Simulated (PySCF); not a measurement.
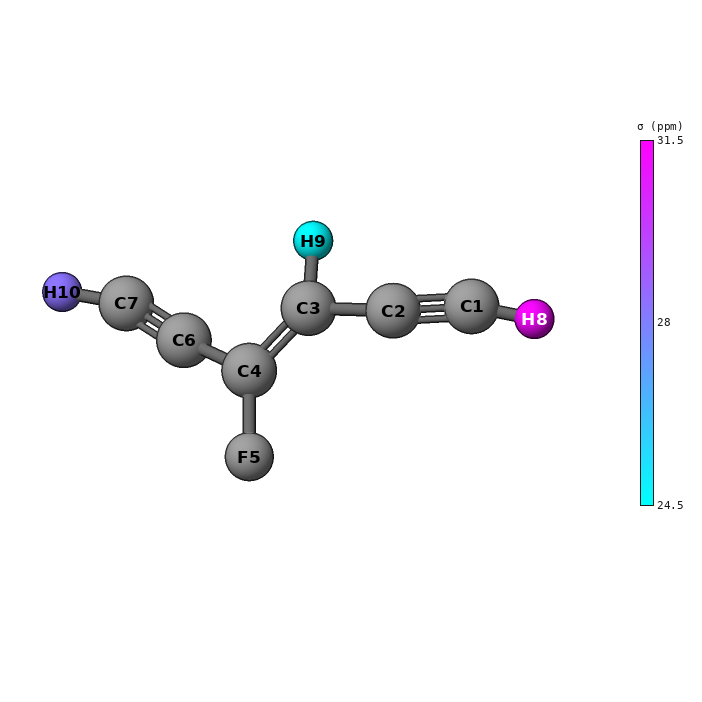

Atoms are coloured by their isotropic NMR shieldings (H only, the others grey). Geometry: a frame of a GFN2-xTB molecular-dynamics simulation, not a minimum. Properties computed with GIAO PBE0/pcSseg-1 NMR shielding, non-relativistic, gas phase (PySCF 2.14.0).

List the isotropic NMR shieldings of the H atoms.

```json
{"atom": "H8", "σ (ppm)": "31.23"}
{"atom": "H9", "σ (ppm)": "24.65"}
{"atom": "H10", "σ (ppm)": "28.35"}
```

Run time: the PBE0/pcSseg-1 NMR shielding run behind this (10 atoms in its input) took 25 s on one thread (processor not recorded).
